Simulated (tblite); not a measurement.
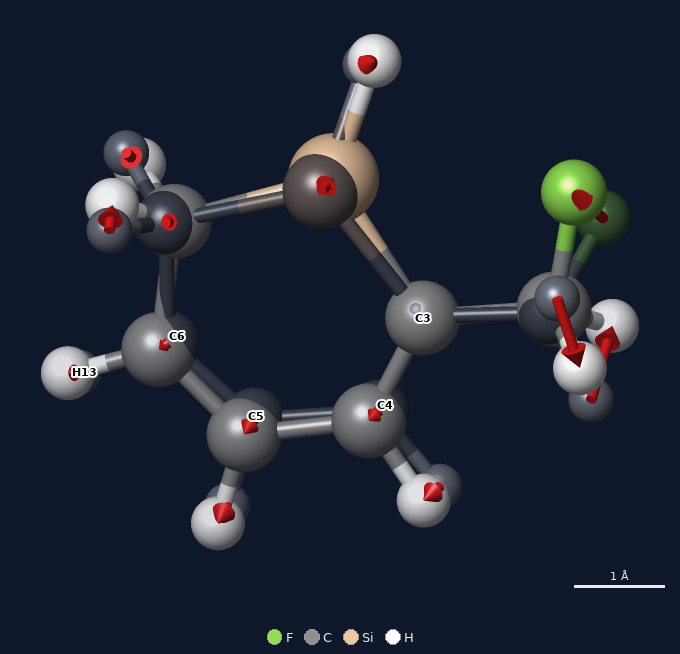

This is a relaxation of C₆H₈FSi (charge +1). The starting structure is drawn faded, the final one solid; red arrows show the displacements, at their true length. The two geometries are superimposed by the best rigid fit.

Style: ball-and-stick. Shown at a tilt.

All numbers below come from GFN2-xTB geometry optimisation, gas phase (tblite). 

> Describe the change and its energy.

The largest move after the best rigid fit is that of an H atom, 1.11 Å. By element the largest moves are H 1.11 Å, F 1.08 Å, Si 0.31 Å, C 0.24 Å. Some distances before and after: C–C 1.294 → 1.359 Å, C–Si 1.846 → 1.890 Å, H–Si 1.492 → 1.448 Å, C–H 1.122 → 1.080 Å. Among the angles between lasting bonds that change: C–Si–H 117.1° → 126.3°, C–Si–H 119.7° → 128.3°, C–C–Si 106.1° → 114.6°. Among other motions, torsion angles change about C–C by about 65°. Over 93 geometry steps the energy falls by 22.6 kcal/mol.

Cost: the GFN2-xTB geometry optimisation behind this (16 atoms in its input) took 0.68 s on one thread of Arm Neoverse V1, with a peak memory of 0.18 GiB. The host was shared, so the time is rough.
